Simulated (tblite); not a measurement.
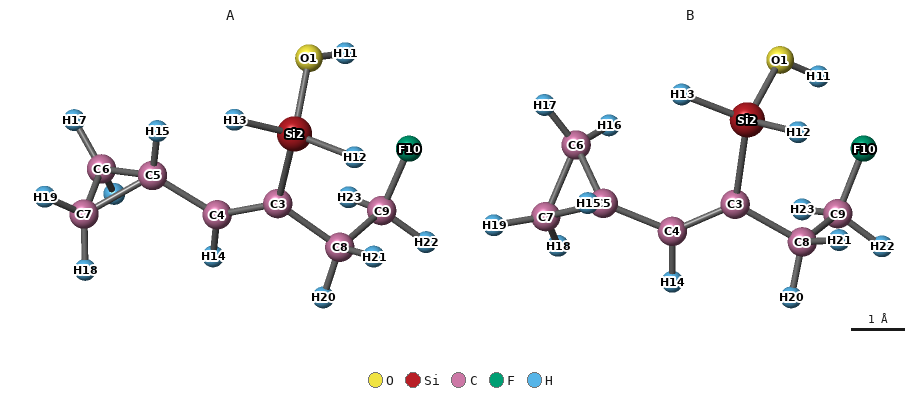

Two geometries of C₇H₁₃FOSi, drawn at one scale. One is the start of a relaxation, the other its converged end. A ball-and-stick model, seen at a tilt.

Level of theory: GFN2-xTB geometry optimisation, gas phase in tblite. 

Which of the two is the end point?

Answer. Structure A is the relaxed one. The energy falls by 7.40 kcal/mol in 168 geometry steps. The largest moves after the best rigid fit, 1.70 Å, are those of H15 and H16. Largest moves by element: H 1.70 Å, C 0.88 Å, O 0.70 Å, Si 0.43 Å, F 0.28 Å. Among the contacts that change: O1–Si2 1.664 → 1.625 Å, C6–H16 1.100 → 1.080 Å, O1–H11 0.974 → 0.955 Å, C8–H21 1.107 → 1.091 Å. Bond angles that change, for instance: O1–Si2–H13 109.5° → 102.1°, Si2–O1–H11 114.4° → 119.6°, C4–C3–C8 121.5° → 118.3°. Among other motions, torsion angles change about C4–C5 by about 75°, Si2–C3 by about 25°. The run took 1.6 s on 1 thread of Arm Neoverse V1, on a shared host.
